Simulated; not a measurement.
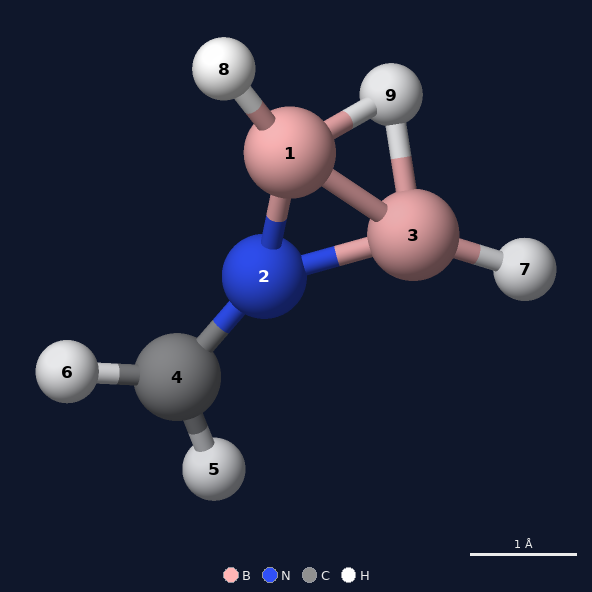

Orthographic view with a scale bar. The geometry was computed by an optimisation with PBE-D4/def2-SVP. No frequency run is at hand to confirm it as a minimum.

Write Cartesian coordinates in Å in the frame of the picture: x to the right, y up, z towards the viewer, origin at the mean of the atomic positions.

```xyz
9
CH5B2N
B    0.05   0.99   0.74
N   -0.20  -0.18  -0.11
B    1.22   0.21  -0.03
C   -1.03  -1.14  -0.41
H   -0.68  -2.01  -0.98
H   -2.07  -1.09  -0.06
H    2.28  -0.12  -0.50
H   -0.58   1.79   1.38
H    1.01   1.54  -0.03
```

Time and hardware: a run of the calculation behind this (9 atoms in its input) took 17 s of wall time on 2 threads of Intel Xeon Platinum 8488C. The host was shared with other jobs. The program was a development build.
